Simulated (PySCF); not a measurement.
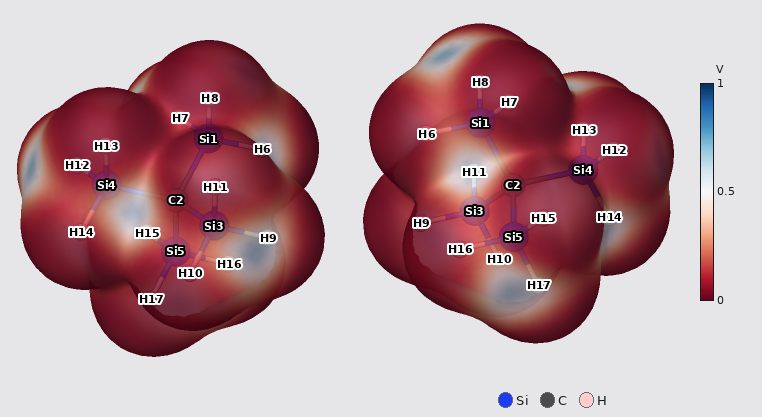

*CH12Si4, SMILES `[SiH3]C([SiH3])([SiH3])[SiH3]`. Electrostatic potential on the surface of electron density 0.001 a.u. (back view left, front view right).*

PySCF calculation, PBE/def2-TZVP, gas phase; geometry: GFN2-xTB. No frequency check shows the geometry to be a minimum.

Input

```python
import numpy as np
from pyscf import gto, scf, dft
from pyscf.scf import atom_ks, atom_hf
from scipy.linalg import block_diag

def solve(mol, dm0=None, hcore=None):
    mf = (dft.UKS if mol.spin else dft.RKS)(mol, xc='pbe')
    mf.grids.level = 3
    mf = mf.density_fit(auxbasis='def2-universal-jkfit')
    mf.conv_tol, mf.max_cycle = 1e-8, 80
    if hcore is not None:
        mf.get_hcore = lambda *args: hcore
    mf.kernel(dm0)
    if not mf.converged:
        mf = mf.newton().run(mf.mo_coeff, mf.mo_occ, max_cycle=30)
    assert mf.converged, 'SCF not converged'
    return mf

mol = gto.M(atom='''
Si     1.08322    -0.11717    -1.56370
C     -0.00043    -0.00039    -0.00043
Si     1.09314    -0.21538     1.54638
Si    -0.85268     1.70398     0.05645
Si    -1.32348    -1.37127    -0.03888
H      1.75073    -1.42076    -1.63153
H      0.26603     0.04547    -2.77012
H      2.11110     0.93047    -1.55668
H      1.75916    -1.52120     1.52879
H      0.28080    -0.13048     2.76608
H      2.12053     0.82915     1.60063
H     -1.70043     1.89538    -1.12431
H      0.14700     2.77810     0.08877
H     -1.69409     1.81987     1.25157
H     -2.17745    -1.22790    -1.22420
H     -0.69244    -2.69444    -0.08538
H     -2.17110    -1.30353     1.15547
''', basis='def2-tzvp', charge=0, spin=0, verbose=4)
mf = solve(mol)
mf.analyze()
# spherically averaged free atoms, for the promolecule
atm = atom_ks.get_atm_nrks(mol, xc='pbe')
pro = block_diag(*[(atm[a[0]][2] * atm[a[0]][3]) @ atm[a[0]][2].T for a in mol._atom])
np.savez('result.npz', e=mf.e_tot, c=mf.mo_coeff, occ=mf.mo_occ, eps=mf.mo_energy, pro=pro, dip=mf.dip_moment(verbose=0), s2=mf.spin_square()[0])
```

Launched as:

```sh
OMP_NUM_THREADS=1 python input.py
```

The run took 73 s on 1 thread of Arm Neoverse V1 (shared host), peak memory 0.84 GiB.

Partitions, critical points and surface values were worked out afterwards from this run's density.

Q: Where are the extremes of the potential on the surface?

A: Highest: 0.71 V, near H7 (2.05 Å), H6 (2.05 Å), Si1 (2.07 Å) and H8 (2.11 Å), and at like points elsewhere. Lowest: 0.03 V, 1.5 Å from H16, and at like points elsewhere. The surface is sampled at points, so like sites can differ by a few per cent and only the strongest of them is named.
